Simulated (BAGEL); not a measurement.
# triplet GeSiH3ClO at 4 levels

Aim: a comparison of 4 runs (UHF/STO-3G, ROHF/6-31G*, ROHF/cc-pVDZ, UHF/cc-pVDZ) of triplet GeSiH3ClO. 

The calculation is run with BAGEL 1.2.2.

1 further run of the same task is left out (set aside as unsound or not needed).

## (1) The molecule

The species is GeSiH3ClO (7 atoms), meant as a triplet with charge 0. As SMILES of the parent species, `[SiH3][O][Ge][Cl]`. The shape is that of a PBE0-D4/def2-TZVP optimisation. This is one conformer, not always the lowest. That shape belongs to the parent species and isn't relaxed for this state.

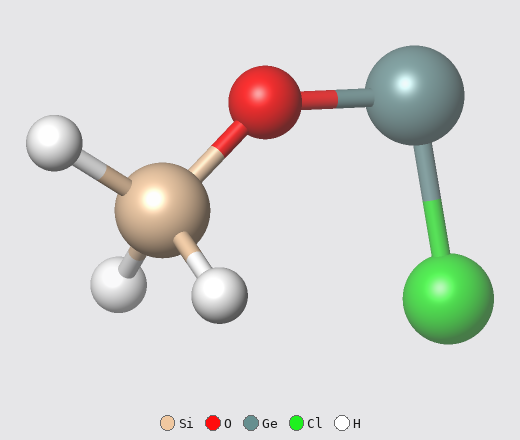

Viewed from a chosen angle; silicon light orange, oxygen red, germanium teal, chlorine green, hydrogen white.

## (2) The energy at UHF/STO-3G (density fitting with cc-pvqz-jkfit) (run 1)

Contents of input.json:

```json
{ "bagel": [

{
  "title": "molecule",
  "basis": "sto-3g",
  "df_basis": "cc-pvqz-jkfit",
  "angstrom": true,
  "geometry": [
    { "atom": "Si", "xyz": [    0.184400,    0.664200,   -0.614200 ] },
    { "atom": "O", "xyz": [    0.434500,   -0.959500,   -0.413800 ] },
    { "atom": "Ge", "xyz": [    0.076600,   -2.215900,    0.776900 ] },
    { "atom": "Cl", "xyz": [   -0.991800,   -0.995100,    2.277600 ] },
    { "atom": "H", "xyz": [    0.795900,    1.045400,   -1.911300 ] },
    { "atom": "H", "xyz": [   -1.268900,    0.965100,   -0.643300 ] },
    { "atom": "H", "xyz": [    0.830700,    1.427800,    0.482400 ] }
  ]
},
{ "title": "uhf", "charge": 0, "nopen": 2 },
{ "title": "print", "file": "orbitals.molden", "orbitals": true }

]}
```

On the command line:

```sh
$ BAGEL_NUM_THREADS=1 BAGEL input.json > input.out
```

The log of the run:

```text
* using 1 threads per process

  ===============================================================
  ===============================================================

  *** Geometry ***

  { "atom" : "Si", "xyz" : [      0.348465,      1.255156,     -1.160670 ] },
  { "atom" : "O", "xyz" : [      0.821086,     -1.813192,     -0.781969 ] },
  { "atom" : "Ge", "xyz" : [      0.144753,     -4.187444,      1.468128 ] },
  { "atom" : "Cl", "xyz" : [     -1.874230,     -1.880466,      4.304040 ] },
  { "atom" : "H", "xyz" : [      1.504033,      1.975520,     -3.611834 ] },
  { "atom" : "H", "xyz" : [     -2.397873,      1.823775,     -1.215661 ] },
  { "atom" : "H", "xyz" : [      1.569795,      2.698151,      0.911604 ] },

  Number of auxiliary basis functions:      773

  Since a DF basis is specified, we compute 2- and 3-index integrals:
    o Being stored without compression. Storage requirement is 0.012 GB

  Number of basis functions:       44
  Number of electrons      :       74

    * METHOD: MOLECULE                             0.49

  *** Open-shell HF ***

  === Nuclear Repulsion ===
   416.5511977919

      * DIIS with orbital gradients will be used.

  === UHF iteration (sto-3g) ===
      0      -2867.44031489          0.01685981           0.13
      1      -2867.50078489          0.00606999           0.13
      2      -2867.50857762          0.00277628           0.13
      3      -2867.51015519          0.00073695           0.13
      4      -2867.51069819          0.00020475           0.12
      5      -2867.51082088          0.00007699           0.12
      6      -2867.51085085          0.00003134           0.12
      7      -2867.51085601          0.00001319           0.12
      8      -2867.51085666          0.00000803           0.12
      9      -2867.51085695          0.00000193           0.13
     10      -2867.51085695          0.00000052           0.14
     11      -2867.51085696          0.00000024           0.12
     12      -2867.51085696          0.00000013           0.13
     13      -2867.51085696          0.00000005           0.13
     14      -2867.51085696          0.00000003           0.13
     15      -2867.51085696          0.00000002           0.12
     16      -2867.51085696          0.00000001           0.12
     17      -2867.51085696          0.00000000           0.13
    * SCF iteration converged.

    * S^2 (UHF) is 2.0031

    * Permanent dipole moment:
           (   -0.559746,     0.977915,     0.645984) a.u.

    * METHOD: UHF                                  2.41

    * METHOD: PRINT                                0.00

  ===============================================================
```

Run time: 3.3 s. Hardware: 1 thread of Intel Xeon 6975P-C (Granite Rapids), shared host; peak memory 0.12 GiB.

## (3) A single-point energy at ROHF/6-31G(d) (density fitting with cc-pvqz-jkfit, spherical functions) (run 2)

Contents of hf.json:

```json
{ "bagel" : [

{
  "title" : "molecule",
  "basis" : "6-31gs.json",
  "df_basis" : "cc-pvqz-jkfit",
  "angstrom" : true,
  "geometry" : [
    { "atom" : "Si", "xyz" : [       0.184400,       0.664200,      -0.614200 ] },
    { "atom" : "O", "xyz" : [       0.434500,      -0.959500,      -0.413800 ] },
    { "atom" : "Ge", "xyz" : [       0.076600,      -2.215900,       0.776900 ] },
    { "atom" : "Cl", "xyz" : [      -0.991800,      -0.995100,       2.277600 ] },
    { "atom" : "H", "xyz" : [       0.795900,       1.045400,      -1.911300 ] },
    { "atom" : "H", "xyz" : [      -1.268900,       0.965100,      -0.643300 ] },
    { "atom" : "H", "xyz" : [       0.830700,       1.427800,       0.482400 ] }
  ]
},

{
  "title" : "rohf",
  "nopen" : 2
},

{
  "title" : "print",
  "file" : "orbitals.molden",
  "orbitals" : true
}

]}
```

The basis set 6-31G* is read from a file made from the Basis Set Exchange's data (not shown).

On the command line:

```sh
$ BAGEL_NUM_THREADS=1 BAGEL hf.json > hf.out
```

The log of the run:

```text
* using 1 threads per process

  ===============================================================
  ===============================================================

  *** Geometry ***

  { "atom" : "Si", "xyz" : [      0.348465,      1.255156,     -1.160670 ] },
  { "atom" : "O", "xyz" : [      0.821086,     -1.813192,     -0.781969 ] },
  { "atom" : "Ge", "xyz" : [      0.144753,     -4.187444,      1.468128 ] },
  { "atom" : "Cl", "xyz" : [     -1.874230,     -1.880466,      4.304040 ] },
  { "atom" : "H", "xyz" : [      1.504033,      1.975520,     -3.611834 ] },
  { "atom" : "H", "xyz" : [     -2.397873,      1.823775,     -1.215661 ] },
  { "atom" : "H", "xyz" : [      1.569795,      2.698151,      0.911604 ] },

  Number of auxiliary basis functions:      773

  Since a DF basis is specified, we compute 2- and 3-index integrals:
    o Being stored without compression. Storage requirement is 0.048 GB

  Number of basis functions:       88
  Number of electrons      :       74

    * METHOD: MOLECULE                             0.53

  *** Open-shell HF ***

  === Nuclear Repulsion ===
   416.5511977919

      * DIIS with orbital gradients will be used.

  === ROHF iteration (6-31gs.json) ===
      0      -2899.87698250          0.03281291           0.31
      1      -2899.98135654          0.02729488           0.30
      2      -2900.03077116          0.02029470           0.29
      3      -2900.09061615          0.00117746           0.29
      4      -2900.09196071          0.00051303           0.31
      5      -2900.09238951          0.00023019           0.30
      6      -2900.09251640          0.00006254           0.30
      7      -2900.09257125          0.00002267           0.30
      8      -2900.09258120          0.00000937           0.30
      9      -2900.09258314          0.00000396           0.31
     10      -2900.09258336          0.00000114           0.30
     11      -2900.09258355          0.00000040           0.30
     12      -2900.09258354          0.00000016           0.30
     13      -2900.09258354          0.00000007           0.29
     14      -2900.09258355          0.00000004           0.29
     15      -2900.09258355          0.00000002           0.29
     16      -2900.09258355          0.00000001           0.29
    * SCF iteration converged.

    * S^2 (ROHF) is 2.0000

    * Permanent dipole moment:
           (   -0.294914,     0.776856,     0.231960) a.u.

    * METHOD: ROHF                                 5.33

    * METHOD: PRINT                                0.01

  ===============================================================
```

Wall time 6.3 s (1 thread of Intel Xeon 6975P-C (Granite Rapids), shared host); peak memory 0.21 GiB.

Run 3 isn't shown in full; the table further down has it.

## (4) The energy at UHF/cc-pVDZ (density fitting with cc-pvqz-jkfit) (run 4)

Contents of calc.json:

```json
{ "bagel": [

{
  "title": "molecule",
  "basis": "cc-pvdz.json",
  "df_basis": "cc-pvqz-jkfit",
  "angstrom": true,
  "geometry": [
    { "atom": "Si", "xyz": [       0.184400,       0.664200,      -0.614200 ] },
    { "atom": "O", "xyz": [       0.434500,      -0.959500,      -0.413800 ] },
    { "atom": "Ge", "xyz": [       0.076600,      -2.215900,       0.776900 ] },
    { "atom": "Cl", "xyz": [      -0.991800,      -0.995100,       2.277600 ] },
    { "atom": "H", "xyz": [       0.795900,       1.045400,      -1.911300 ] },
    { "atom": "H", "xyz": [      -1.268900,       0.965100,      -0.643300 ] },
    { "atom": "H", "xyz": [       0.830700,       1.427800,       0.482400 ] }
  ]
},

{
  "title": "uhf",
  "nopen": 2
},

{
  "title": "print",
  "file": "orbitals.molden",
  "orbitals": true
}

]}
```

The basis set cc-pVDZ is read from a file made from the Basis Set Exchange's data (not shown).

On the command line:

```sh
$ BAGEL_NUM_THREADS=1 BAGEL calc.json > calc.out
```

The log of the run:

```text
* using 1 threads per process

  ===============================================================
  ===============================================================

  *** Geometry ***

  { "atom" : "Si", "xyz" : [      0.348465,      1.255156,     -1.160670 ] },
  { "atom" : "O", "xyz" : [      0.821086,     -1.813192,     -0.781969 ] },
  { "atom" : "Ge", "xyz" : [      0.144753,     -4.187444,      1.468128 ] },
  { "atom" : "Cl", "xyz" : [     -1.874230,     -1.880466,      4.304040 ] },
  { "atom" : "H", "xyz" : [      1.504033,      1.975520,     -3.611834 ] },
  { "atom" : "H", "xyz" : [     -2.397873,      1.823775,     -1.215661 ] },
  { "atom" : "H", "xyz" : [      1.569795,      2.698151,      0.911604 ] },

  Number of auxiliary basis functions:      773

  Since a DF basis is specified, we compute 2- and 3-index integrals:
    o Being stored without compression. Storage requirement is 0.052 GB

  Number of basis functions:       92
  Number of electrons      :       74

    * METHOD: MOLECULE                             0.51

  *** Open-shell HF ***

  === Nuclear Repulsion ===
   416.5511977919

      * DIIS with orbital gradients will be used.

  === UHF iteration (cc-pvdz.json) ===
      0      -2899.80834519          0.03292321           0.34
      1      -2899.84364349          0.04916042           0.32
      2      -2900.11872497          0.03208262           0.32
      3      -2900.38719050          0.00408806           0.32
      4      -2900.39367507          0.00142244           0.33
      5      -2900.39497968          0.00046965           0.31
      6      -2900.39533369          0.00020666           0.31
      7      -2900.39544133          0.00009890           0.31
      8      -2900.39547757          0.00003558           0.33
      9      -2900.39548524          0.00001771           0.32
     10      -2900.39548721          0.00001082           0.32
     11      -2900.39548774          0.00000571           0.32
     12      -2900.39548784          0.00000231           0.32
     13      -2900.39548787          0.00000096           0.32
     14      -2900.39548788          0.00000042           0.32
     15      -2900.39548788          0.00000019           0.31
     16      -2900.39548788          0.00000011           0.32
     17      -2900.39548788          0.00000007           0.32
     18      -2900.39548788          0.00000004           0.33
     19      -2900.39548788          0.00000002           0.32
     20      -2900.39548788          0.00000001           0.32
    * SCF iteration converged.

    * S^2 (UHF) is 2.0084

    * Permanent dipole moment:
           (   -0.264447,     0.746699,     0.187202) a.u.

    * METHOD: UHF                                  6.99

    * METHOD: PRINT                                0.01

  ===============================================================
```

Run time: 7.8 s. Hardware: 1 thread of Intel Xeon 6975P-C (Granite Rapids), shared host; peak memory 0.22 GiB.

## (5) All runs side by side

```
run                                                                  level   energy (Eh)  dipole moment (D)   ⟨S²⟩  wall time
  1                        UHF/STO-3G (density fitting with cc-pvqz-jkfit)  -2867.510857               3.30  2.003      3.3 s
  2  ROHF/6-31G* (density fitting with cc-pvqz-jkfit, spherical functions)  -2900.092584               2.19  2.000      6.3 s
  3                      ROHF/cc-pVDZ (density fitting with cc-pvqz-jkfit)  -2900.392786               2.15  2.000      6.6 s
  4                       UHF/cc-pVDZ (density fitting with cc-pvqz-jkfit)  -2900.395488               2.07  2.008      7.8 s
```

## (6) What came out

| quantity | value |
| --- | --- |
| run 4: total energy | -2900.39549 Eh |
| run 4: dipole moment | 2.07 D |
| run 4: ⟨S²⟩ | 2.008 |

In words: The dipole moment (its size) runs from 2.07 D (UHF/cc-pVDZ) to 3.30 D (UHF/STO-3G). In run 1 the basis is minimal, so the values are rough. All runs together took 24 s, the longest 7.8 s.
